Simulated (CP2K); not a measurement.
# CH3NOSi (SMILES O[SiH]1C=N1), step by step, part 4 of 4

CP2K 2026.2.

**5. A structure relaxation at PDG (held atoms (2, 1), held value 3.4076 angstrom, restraint k 0.5 a.u.) (run 8)**

molecule.xyz reads:

```xyz
7

O     -1.656373     1.562020    -2.619721
Si    -0.012640     0.585910     0.201110
C      0.837940    -1.025610     0.305630
N     -0.320500    -1.044530     0.879160
H     -2.410933     1.073940    -2.942461
H      0.309560     1.714790     1.018020
H      1.530960    -1.843960     0.203130
```

gas.inp reads:

```
&GLOBAL
 PROJECT gas
 RUN_TYPE GEO_OPT
 PRINT_LEVEL LOW
&END GLOBAL

&FORCE_EVAL
 METHOD QUICKSTEP
 &DFT
  &QS
   METHOD PDG
   EPS_DEFAULT 1.0E-10
   &SE
    &COULOMB
     CUTOFF [angstrom] 50
     RC_RANGE [angstrom] 0
    &END COULOMB
    &EXCHANGE
     CUTOFF [angstrom] 50
     RC_RANGE [angstrom] 0
    &END EXCHANGE
   &END SE
  &END QS
  &POISSON
   PERIODIC NONE
   POISSON_SOLVER ANALYTIC
  &END POISSON
  &SCF
   SCF_GUESS ATOMIC
   EPS_SCF 1.0E-07
   MAX_SCF 100
   &DIAGONALIZATION
    ALGORITHM STANDARD
   &END DIAGONALIZATION
   &MIXING
    METHOD DIRECT_P_MIXING
    ALPHA 0.4
   &END MIXING
  &END SCF
  &PRINT
   &MOMENTS
    PERIODIC F
    REFERENCE COM
    MAX_MOMENT 1
   &END MOMENTS
   &MULLIKEN OFF
   &END MULLIKEN
   &HIRSHFELD OFF
   &END HIRSHFELD
  &END PRINT
 &END DFT
 &SUBSYS
  &CELL
   ABC 19.9 19.6 20
   PERIODIC NONE
  &END CELL
  &TOPOLOGY
   COORD_FILE_NAME molecule.xyz
   COORD_FILE_FORMAT XYZ
   &CENTER_COORDINATES
   &END CENTER_COORDINATES
  &END TOPOLOGY
  &COLVAR
   &DISTANCE
    ATOMS 2 1
   &END DISTANCE
  &END COLVAR
 &END SUBSYS
&END FORCE_EVAL

&MOTION
 &GEO_OPT
  OPTIMIZER LBFGS
  MAX_ITER 100
  MAX_FORCE 0.001
  RMS_FORCE 6.7E-04
 &END GEO_OPT
 &CONSTRAINT
  &COLLECTIVE
   COLVAR 1
   INTERMOLECULAR T
   TARGET [angstrom] 3.4076
   &RESTRAINT
    K 0.5
   &END RESTRAINT
  &END COLLECTIVE
 &END CONSTRAINT
 &PRINT
  &TRAJECTORY
   &EACH
    GEO_OPT 1
   &END EACH
  &END TRAJECTORY
  &FORCES ON
   &EACH
    GEO_OPT 1
   &END EACH
  &END FORCES
  &RESTART OFF
  &END RESTART
  &RESTART_HISTORY OFF
  &END RESTART_HISTORY
 &END PRINT
&END MOTION
```

On the command line:

```console
$ OMP_NUM_THREADS=1 cp2k.psmp -i gas.inp > gas.out 2>&1
```

Log, cut to the lines that bear on the results:

```text
[...]
 GLOBAL| Run type                                                        GEO_OPT
[...]
                             - Atoms:                                          7
[...]
                             - Spherical basis functions:                     19
[...]
 Number of electrons:                                                         22
[...]
  *** SCF run converged in    29 steps ***
[...]
 ENERGY| Total FORCE_EVAL ( QS ) energy [hartree]            -25.369184306125867
[...]
  *** SCF run converged in    44 steps ***
  Core-core repulsion energy [eV]:                            975.26820879719094
  Core Hamiltonian energy [eV]:                             -1121.46201430379938
  Two-electron integral energy [eV]:                        -1089.77738279433061
  Electronic energy [eV]:                                   -1666.35070570096468
  Total energy [eV]:                                         -691.08249690377363
  Atomic reference energy [eV]:                               696.60557208324428
  Heat of formation [kcal/mol]:                               127.36514944647338
[...]
 ENERGY| Total FORCE_EVAL ( QS ) energy [hartree]            -25.396231527285206
[...]
```

It took 3.3 s on 1 thread of Arm Neoverse N1, shared host; peak memory 0.14 GiB.

Step by step:

```csv
step,energy from the first frame kept (eV)
1,0.0000
3,-0.2551
5,-0.3422
7,-0.3800
9,-0.4537
11,-0.4777
13,-0.4859
15,-0.4972
17,-0.5060
19,-0.5134
21,-0.5225
23,-0.5259
25,-0.5298
27,-0.5319
29,-0.5359
31,-0.5438
33,-0.5484
35,-0.5523
37,-0.5552
39,-0.5569
41,-0.5593
43,-0.5597
45,-0.5598
```

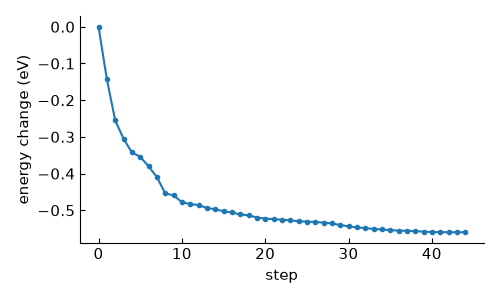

Energy along the run.

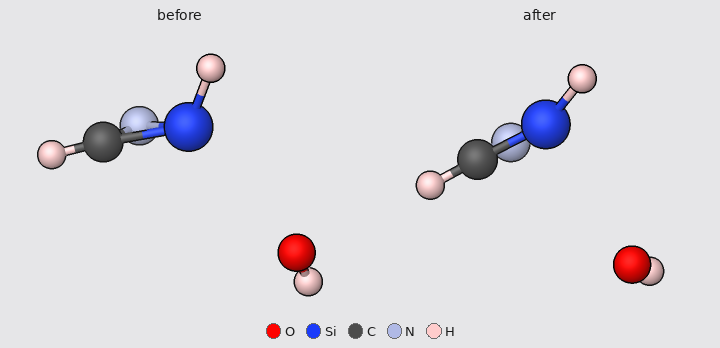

Before and after, at one scale.

After the run. Bond lengths: Si2–C3 1.610 Å, Si2–N4 1.663 Å, C3–N4 1.306 Å, O1–H5 0.939 Å, Si2–H6 1.369 Å, C3–H7 1.094 Å. Angles: Si2–C3–N4 68.6°, C3–Si2–N4 47.0°, Si2–N4–C3 64.4°, Si2–C3–H7 162.9°, N4–C3–H7 128.4°, C3–Si2–H6 152.8°, N4–Si2–H6 144.9°.

**6. The series**

```
run                                                                      level                cell  held value  energy (Eh)  dipole moment (D)  heat of formation (kcal/mol)  wall time
  1  PDG (held atoms (2, 1), held value 1.3793 angstrom, restraint k 0.5 a.u.)    (19, 19.6, 18.3)      1.3793   -25.601673               2.26                          -5.3      1.7 s
  2  PDG (held atoms (2, 1), held value 1.4929 angstrom, restraint k 0.5 a.u.)    (19, 19.6, 18.4)      1.4929   -25.618761               1.86                         -12.6      1.7 s
  3  PDG (held atoms (2, 1), held value 1.6227 angstrom, restraint k 0.5 a.u.)  (19.1, 19.6, 18.5)      1.6227   -25.622063               1.58                         -14.1      1.9 s
  4  PDG (held atoms (2, 1), held value 1.7525 angstrom, restraint k 0.5 a.u.)  (19.1, 19.6, 18.6)      1.7525   -25.611927               1.40                          -8.8      1.9 s
  5  PDG (held atoms (2, 1), held value 1.9472 angstrom, restraint k 0.5 a.u.)  (19.2, 19.6, 18.8)      1.9472   -25.582647               1.44                           8.5      1.5 s
  6  PDG (held atoms (2, 1), held value 2.2718 angstrom, restraint k 0.5 a.u.)    (19.4, 19.6, 19)      2.2718   -25.533521               2.80                          39.8      1.5 s
  7  PDG (held atoms (2, 1), held value 2.7586 angstrom, restraint k 0.5 a.u.)  (19.6, 19.6, 19.4)      2.7586   -25.460294               5.48                          85.8      1.7 s
  8  PDG (held atoms (2, 1), held value 3.4076 angstrom, restraint k 0.5 a.u.)    (19.9, 19.6, 20)      3.4076   -25.396232               9.22                         127.4      3.3 s
```

**7. Results**

The summary covers parts 1 to 4.

```
                                                           quantity           value
                                run 8, PDG: total energy at the end    -25.39623 Eh
run 8, PDG: dipole moment (of the density that the program reports)          9.22 D
                                      run 8, PDG: heat of formation  127.4 kcal/mol
```

What this shows: In run 8 a closed-shell determinant meets a far-stretched bond, which it describes badly. All runs together took 15 s, the longest 3.3 s.
